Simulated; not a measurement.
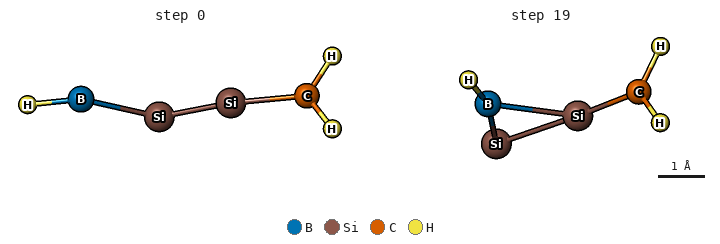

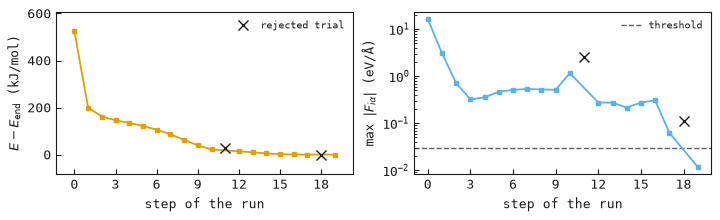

First and last geometry of a relaxation of CH$_{3}$BSi$_{2}$, with the history of the run. The picture is a ball-and-stick view, seen at a tilt.



Level of theory: RKS PBE-D4/def2-SVP.

The input:
```yaml
crystal:
  periodic: [false, false, false]
  atoms:
    - {symbol: B, position_ang: [-2.206356, -0.549880, -1.751876]}
    - {symbol: Si, position_ang: [-1.069828, 0.556359, -0.716809]}
    - {symbol: C, position_ang: [1.624974, 0.151717, 1.248465]}
    - {symbol: Si, position_ang: [0.274446, 0.189633, 0.236747]}
    - {symbol: H, position_ang: [-3.162372, -0.494967, -2.458325]}
    - {symbol: H, position_ang: [1.555970, -0.021151, 2.291996]}
    - {symbol: H, position_ang: [2.617750, 0.212587, 0.882007]}
basis:
  gaussian: {orbitals: def2-SVP}
hamiltonian: {xc: pbe, dispersion: d4}
relax: {f_tol: 0.03, max_steps: 250}
```

Command:
```bash
dft run in.yaml --threads 2 --pin off --events-out ev --progress --plain --max-ram 4352MiB
```

What do the curves and the structures tell?

Answer. It converged. The largest move after the best rigid fit is that of H5, 2.12 Å. Largest moves by element: H 2.12 Å, Si 1.38 Å, B 1.05 Å, C 0.64 Å. Among the contacts that change: B1–Si4 3.264 → 2.034 Å, Si2–Si4 1.688 → 2.212 Å, C3–Si4 1.688 → 1.743 Å, C3–H6 1.060 → 1.104 Å. Bond angles that change, for instance: B1–Si2–Si4 131.3° → 58.7°, Si2–B1–H5 141.2° → 165.1°, Si2–Si4–C3 168.6° → 176.3°. The energy falls by 523.9 kJ/mol in 17 accepted moves (19 points after the start). The largest force component goes from 16 to 0.012 eV/Å. The line search rejected the trial steps at points 11, 18 of the run, counted from 0.

The run behind this (7 atoms in its input) needed 41 s of wall time on 2 threads of Arm Neoverse N1. The host was shared with other jobs. The program was a development build.
